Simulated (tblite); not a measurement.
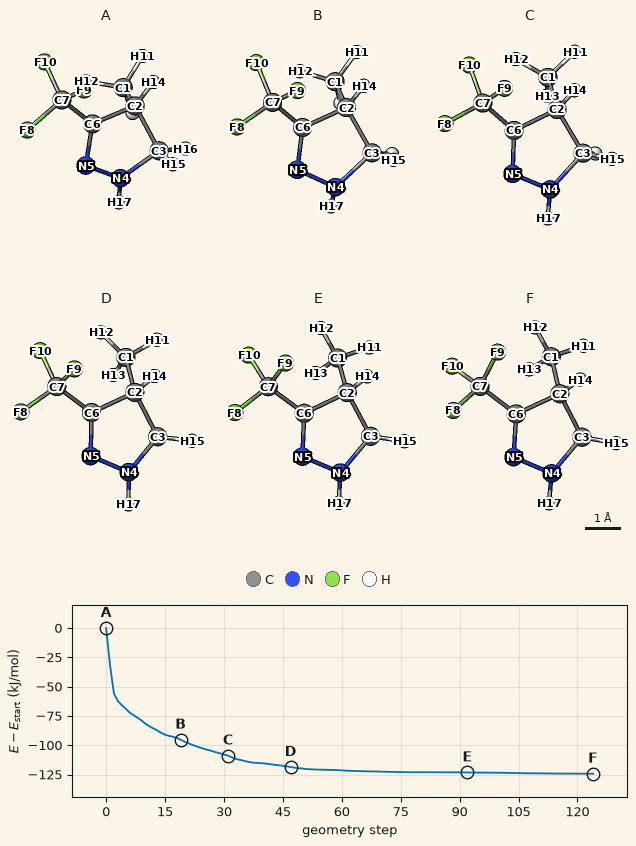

Frames of a relaxation of C$_{5}$H$_{7}$F$_{3}$N$_{2}$, marked on the history of the run. Style: ball-and-stick. Shown from a free direction.

All numbers below come from GFN2-xTB geometry optimisation, gas phase (tblite 0.8.0). 

> What happens along the run?

The energy falls by 124.3 kJ/mol in 124 geometry steps. The largest move after the best rigid fit is that of H12, 1.61 Å. Largest moves by element: H 1.61 Å, F 1.08 Å, N 0.71 Å, C 0.55 Å. Some distances before and after: N4–N5 1.402 → 1.325 Å, C7–F8 1.387 → 1.335 Å, N4–H17 1.054 → 1.007 Å, N5–C6 1.310 → 1.279 Å. Bond angles that change, for instance: N5–N4–H17 127.8° → 116.3°, C1–C2–C3 105.7° → 114.0°, C3–N4–N5 104.3° → 112.3°. Groups turn about C2–C3 by about 50°, C1–C2 by about 50°, C2–C6 by about 35°. From step 0 to 19: N4 moves most (0.47 Å), energy −95.3 kJ/mol. From step 19 to 31: H17 moves most (0.57 Å), energy −13.6 kJ/mol. From step 31 to 47: H12 moves most (0.48 Å), energy −9.81 kJ/mol. From step 47 to 92: H13 moves most (0.33 Å), energy −4.60 kJ/mol. From step 92 to 124: F9 moves most (0.49 Å), energy −1.02 kJ/mol.
